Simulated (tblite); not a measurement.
Energy and gradient calculation, with input and output: BSiH$_{2}$SCl

The run: energy and gradient calculation of BSiH$_{2}$SCl, multiplicity 3, SMILES ClB1[SiH2]S1. Method and program: GFN2-xTB, U-SCC (tblite 0.8.0).

The geometry is that of the parent species in another charge or spin state. The geometry comes from this level: GFN2-xTB.

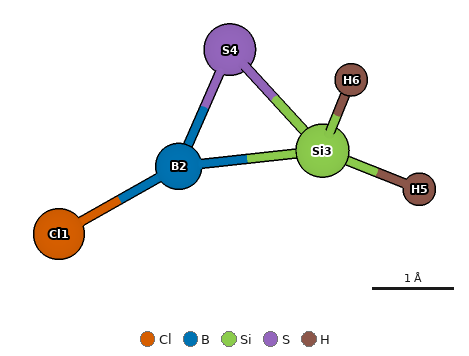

Figure 1. The structure as given in the input (ball-and-stick view, seen at a tilt; atoms are numbered from 1 in the order of the input). Bond lengths as drawn: B–Cl 1.70 Å, B–S 1.77 Å, B–Si 1.92 Å, H–Si 1.46 Å and S–Si 2.26 Å.

The input (job.py)
```python
# GFN2-xTB energy and gradient with ASE
import json
import numpy as np
from ase import Atom, Atoms
from tblite.ase import TBLite
from ase.units import Debye

mol = Atoms([
    Atom("Cl", (-0.184130, -2.650570, 0.676370)),
    Atom("B", (-0.265850, -1.030920, 0.154990)),
    Atom("Si", (0.491940, 0.726810, 0.055690)),
    Atom("S", (-1.446810, -0.087320, -0.767810)),
    Atom("H", (1.258110, 1.227290, -1.078600)),
    Atom("H", (0.146750, 1.814720, 0.959370)),
])
start = mol.get_positions()

mol.calc = TBLite(
    method="GFN2-xTB",
    multiplicity=3,
    accuracy=0.1,
    spin_polarization=1.0,
)
print(f"Energy: {mol.get_potential_energy():.6f} eV")
print(f"Dipole: {np.linalg.norm(mol.get_dipole_moment()) / Debye:.4f} D")
print("Charges:", np.round(mol.get_charges(), 4))
print("Forces (eV/angstrom):")
for a, F in zip(mol, mol.get_forces()):
    print(f"{a.symbol:<2} {F[0]:11.6f} {F[1]:11.6f} {F[2]:11.6f}")
json.dump(dict(energy=mol.get_potential_energy(), forces=mol.get_forces().tolist(), dipole=mol.get_dipole_moment().tolist(), charges=mol.get_charges().tolist(),
               symbols=mol.get_chemical_symbols(), start=start.tolist(), final=mol.positions.tolist()), open("results.json", "w"))
```

Run on 1 thread of Intel Xeon @ 2.70GHz, 189 GiB of memory available, shared host.

Command:
```bash
python job.py
```

What the program printed
```
------------------------------------------------------------
  cycle        total energy    energy error   density error
------------------------------------------------------------
      1     -11.45733303134  -1.1512099E+01   3.9191733E-01
      2     -11.63311318686  -1.7578016E-01   2.0157338E-01
      3     -11.61392898043   1.9184206E-02   1.7819736E-01
      4     -11.67174926434  -5.7820284E-02   9.0961729E-02
      5     -11.71026771291  -3.8518449E-02   4.2034710E-02
      6     -11.70504341226   5.2243007E-03   4.6935207E-02
      7     -11.71074370545  -5.7002932E-03   1.4346213E-02
      8     -11.71102781520  -2.8410975E-04   8.1219543E-03
      9     -11.71102238007   5.4351245E-06   4.9983559E-03
     10     -11.71116919324  -1.4681317E-04   1.2196377E-03
     11     -11.71117053927  -1.3460278E-06   8.3364403E-04
     12     -11.71116994582   5.9345670E-07   5.4437108E-04
     13     -11.71117141794  -1.4721230E-06   1.5931009E-04
     14     -11.71117150761  -8.9671747E-08   1.0710442E-04
     15     -11.71117152748  -1.9870390E-08   7.0677695E-05
     16     -11.71117153735  -9.8722630E-09   3.4656161E-05
     17     -11.71117154061  -3.2596521E-09   1.2102783E-05
     18     -11.71117154077  -1.6075674E-10   3.7787619E-06
     19     -11.71117154078  -6.5139005E-12   3.0418064E-06
     20     -11.71117154082  -3.7339021E-11   1.1578013E-06
------------------------------------------------------------

 total:                                   0.015 sec
Energy: -318.677210 eV
Dipole: 3.9345 D
Charges: [-0.2074  0.2361  0.4201 -0.3618 -0.0436 -0.0435]
Forces (eV/angstrom):
Cl    0.305742   -0.495698    0.308509
B     0.382931   -0.390393    0.333196
Si   -0.145916   -0.461711    0.032494
S    -0.850437    0.778001   -0.700319
H     0.218364    0.240428   -0.113833
H     0.089316    0.329373    0.139952
```

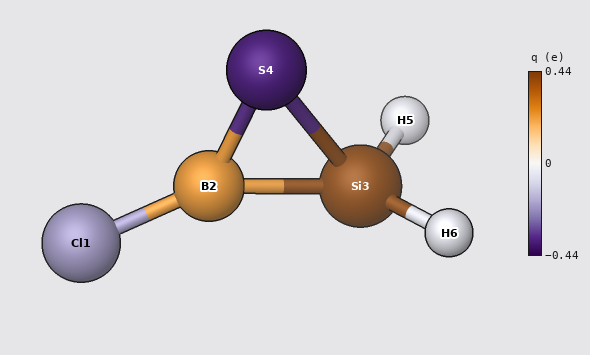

Figure 2. Mulliken charges, as the colour of each atom (ball-and-stick view, seen at a tilt; atoms are numbered from 1 in the order of the input). By element: Cl −0.21, B +0.24, Si +0.42, S −0.36 and H −0.04 e.

Summary

| quantity | value |
| --- | --- |
| outcome | converged |
| total energy | −11.711171 hartree |
| largest force | 1.349 eV/Å |
| dipole moment | 3.93 D |
| peak memory | 0.067 GiB |

Timing: the tblite run behind this (6 atoms in its input) took 0.24 s of wall time on one thread of Intel Xeon at 2.7 GHz. The machine was shared with other jobs.
